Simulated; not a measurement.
**H$_{4}$OSi···HCl: density, localisation and related maps**

Input

```
crystal:
  periodic: [false, false, false]
  atoms:
    - { symbol: Si, position_ang: [-0.566558, -0.648939, -0.390727] }
    - { symbol: H, position_ang: [0.84344, -1.005885, -0.402774] }
    - { symbol: H, position_ang: [-1.254664, -1.443795, -1.4469] }
    - { symbol: H, position_ang: [-1.088912, -1.011395, 0.965664] }
    - { symbol: O, position_ang: [-0.804781, 0.951554, -0.781455] }
    - { symbol: H, position_ang: [1.756463, 0.277769, 0.694987] }
    - { symbol: Cl, position_ang: [1.535466, 1.301946, 1.501348] }
    - { symbol: H, position_ang: [-0.420454, 1.578745, -0.139941] }
basis:
  gaussian: { orbitals: def2-mTZVP }
hamiltonian:
  xc: pbe
  dispersion: d4
relax:
  f_tol: 0.03
  max_steps: 50
output:
  orbitals: {}
```

Command:

```sh
dft run input.yaml --threads 2 --pin off --max-ram 3072MiB --backend cpu --events-out ev --progress --plain --runs-dir out
```

The fields are those of the relaxed geometry.

Theory: RKS PBE-D4/def2-mTZVP.

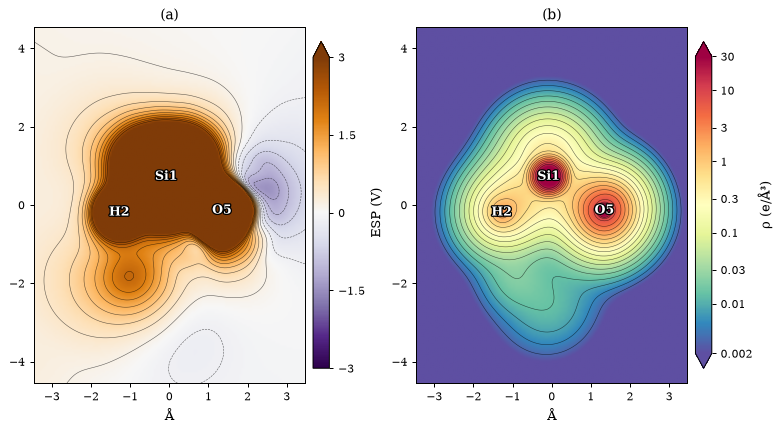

Figure 1. (a) molecular electrostatic potential; (b) total electron density on the plane of atoms H2, Si1 and O5.

What do the fields say about this system?

Atoms in the plane: Si, H and O.
Si–O (1.67 Å): ρ at the midpoint is about 1.1 e/Å³.
Si–H (1.51 Å): ρ at the midpoint is about 0.76 e/Å³.
Outside the dense part of the complex the potential is most negative (−1.5 V) near O5.

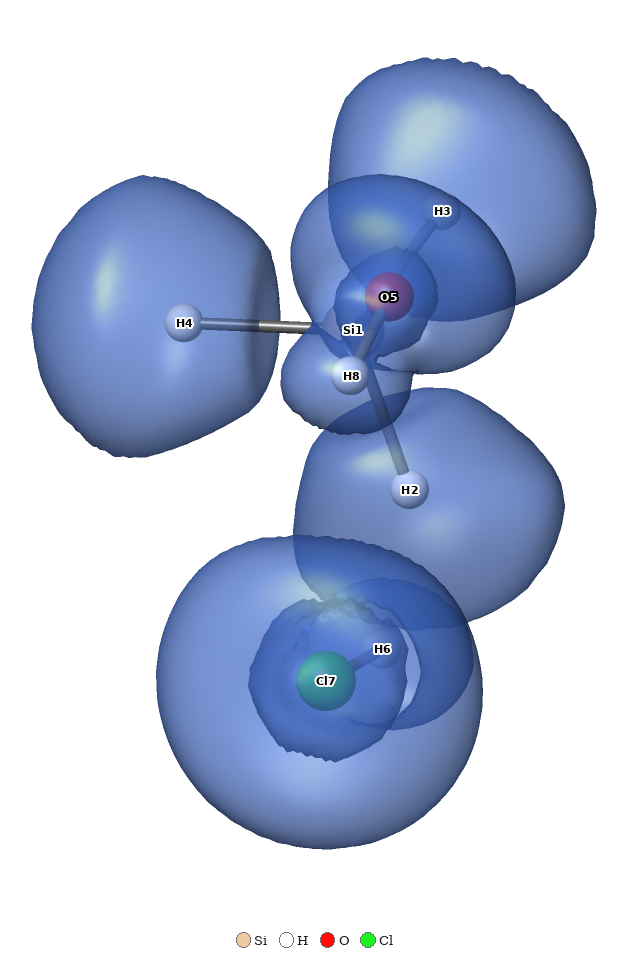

Figure 2. Isosurface of the electron localisation function at 0.75 (blue), seen at an oblique angle. Core shells and regions of very low density are left out.

Describe the localisation domains.

At this value the surface marks out three regions around hydrogen nuclei, one joined region spread over several atoms (Cl, H), in which their bonds and any lone pairs are merged and one joined region spread over several atoms (H, O), in which their bonds and any lone pairs are merged. Profiles from the grid: H2···H6 (2.02 Å): the ELF dips to about 0.05 between them. Si–O (1.67 Å): the ELF peaks at about 0.90 between the atoms; a shared but strongly polarised pair.

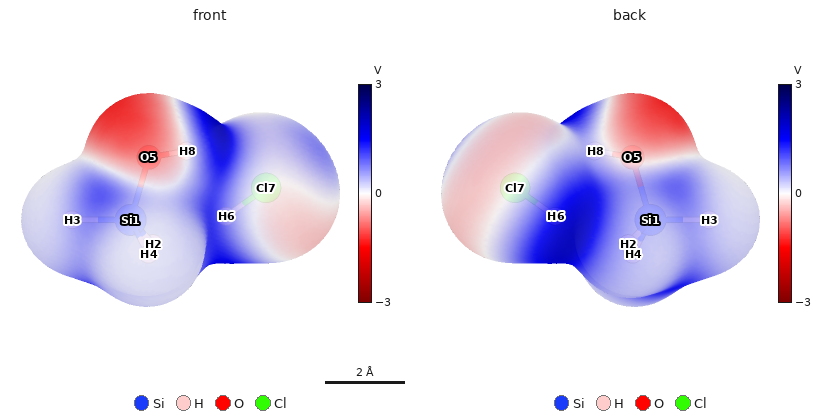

Figure 3. The molecular electrostatic potential painted on the density surface at 0.002 e/bohr³, seen from the front and from behind; the colour scale runs from red (negative) to blue (positive).

Where is the surface potential most negative and most positive?

The most negative region (about −1.3 V) lies over O5, the most positive (about +2.0 V) over H6 and H8. Cl7 shows a σ-hole: about +0.7 V at the tip opposite its bond, against about +0.2 V on its flanks. O5 is a likely acceptor of a hydrogen bond.

Cost: the PBE-D4/def2-mTZVP relaxation behind this (8 atoms in its input) took 11 s (wall time) on 2 threads of Intel Xeon Platinum 8488C (Sapphire Rapids), with a peak memory of 0.16 GiB. The host was shared, and the program was a development build.
